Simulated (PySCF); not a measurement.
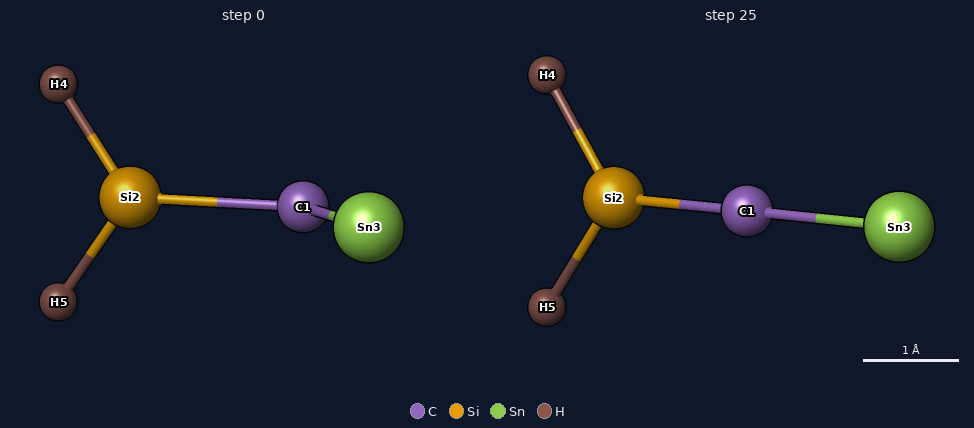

The structure of CH$_{2}$SiSn before (left) and after (right) a relaxation, at one scale.

Style: ball-and-stick. Shown at a tilt.

The calculation used RKS PBE-D4/def2-SVP, density fitting in PySCF 2.14.0. 

**What changed between the two?**

After 25 geometry steps the energy has fallen by 242.4 kJ/mol. The atom that moves furthest after the best rigid fit is C1 (0.55 Å). Largest moves by element: C 0.55 Å, Sn 0.46 Å, H 0.17 Å, Si 0.04 Å. Some distances before and after: C1–Sn3 1.674 → 1.981 Å, C1–Si2 1.948 → 1.715 Å, Si2–H4 1.420 → 1.507 Å. Bond angles that change, for instance: Si2–C1–Sn3 135.3° → 179.0°.

Cost: the PySCF run behind this (5 atoms in its input) took 82 s (wall time) on 2 threads of AMD EPYC 7B13. The host was shared with other jobs.
